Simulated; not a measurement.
# CH7ClOSi: the cost of one run

The runs use an electronic-structure code, Gaussian basis; PBE0-D4, def2-SVP first, then def2-TZVP.

152 further runs of the same task are left out: 152 set aside as unsound or not needed. Runs told in other sessions of the task aren't counted.

### Step 1. Starting geometry

The guess: 11 atoms, charge 0, spin multiplicity 1.

Atoms are counted from 1 here; the program's logs count them from 0.

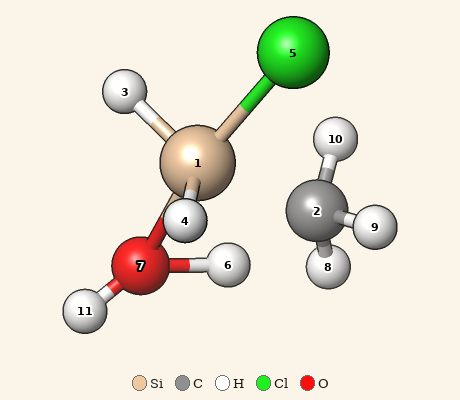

The starting geometry (silicon light orange, carbon grey, hydrogen white, chlorine green, oxygen red); atoms are numbered from 1 in the order of the file.

As a file:

```csv
atom,x (Å),y (Å),z (Å)
Si1,-0.42370,0.37480,-0.81460
C2,0.33750,-0.99640,0.61110
H3,-1.79800,0.83220,-0.66840
H4,0.57000,0.97570,-1.69840
Cl5,-0.88770,-1.23820,-2.09770
H6,0.43850,0.34320,0.96030
O7,0.09630,1.45300,0.62260
H8,0.76850,-0.95260,1.62580
H9,1.07730,-1.52350,0.01500
H10,-0.52900,-1.64280,0.71910
H11,0.35030,2.37480,0.72520
```

Distances that are to change: Si1–O7 1.87 Å, C2–H6 1.39 Å, Si1–C2 2.12 Å, H6–O7 1.21 Å.

### Step 2. Constrained relaxation of the guess

hold/in.yaml

```yaml
crystal:
  periodic: [false, false, false]
  atoms:
    - {symbol: Si, position_ang: [-0.423700, 0.374800, -0.814600]}
    - {symbol: C, position_ang: [0.337500, -0.996400, 0.611100]}
    - {symbol: H, position_ang: [-1.798000, 0.832200, -0.668400]}
    - {symbol: H, position_ang: [0.570000, 0.975700, -1.698400]}
    - {symbol: Cl, position_ang: [-0.887700, -1.238200, -2.097700]}
    - {symbol: H, position_ang: [0.438500, 0.343200, 0.960300]}
    - {symbol: O, position_ang: [0.096300, 1.453000, 0.622600]}
    - {symbol: H, position_ang: [0.768500, -0.952600, 1.625800]}
    - {symbol: H, position_ang: [1.077300, -1.523500, 0.015000]}
    - {symbol: H, position_ang: [-0.529000, -1.642800, 0.719100]}
    - {symbol: H, position_ang: [0.350300, 2.374800, 0.725200]}
basis:
  gaussian: {orbitals: def2-SVP}
hamiltonian: {xc: pbe0, dispersion: d4}
relax: {f_tol: 0.04, max_steps: 150, escape_saddle: false, constraints: [{distance: [0, 6]}, {distance: [1, 5]}, {distance: [0, 1]}, {distance: [5, 6]}]}
```

Run with:

```sh
$ dft run in.yaml --threads 4 --pin off --events-out ev --progress --plain --max-ram 9574MiB
```

**Question.** How long does this run take on 4 threads of Intel Xeon at 2.50GHz, shared host?

About 36 s.
